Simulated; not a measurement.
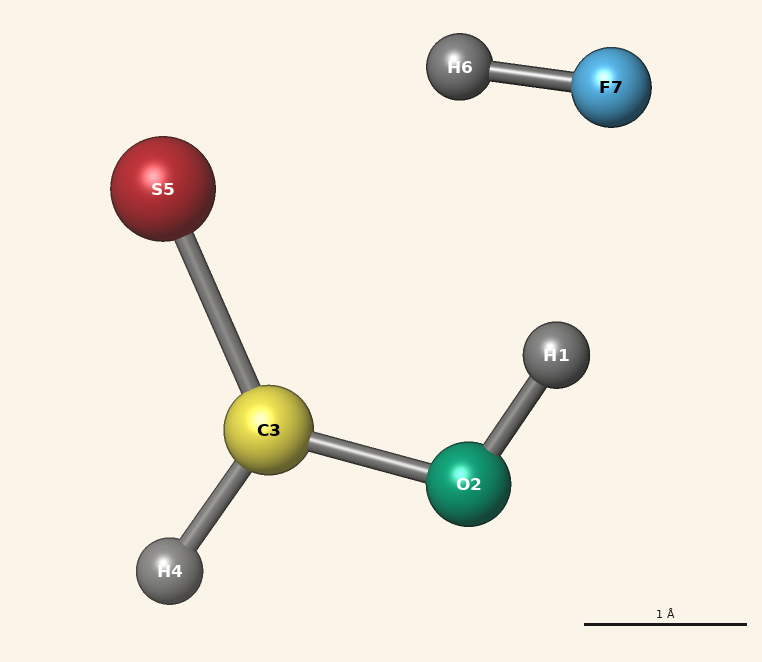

Computed geometry: PBE0-D4/def2-TZVP optimisation.

Which hydrogen bonds does the structure hold? Count O, N, F, S and Cl donors.

| D–H···A | D–H (Å) | H···A (Å) | angle (°) | kind |
| --- | --- | --- | --- | --- |
| O2–H1···F7 | 0.99 | 1.71 | 157 | intermolecular |
| F7–H6···S5 | 0.96 | 2.04 | 150 | intermolecular |

The PBE0-D4/def2-TZVP run behind this (7 atoms in its input) took 12 s (wall time) on 2 threads of AMD EPYC 9R45. The host was shared, and the program was a development build.
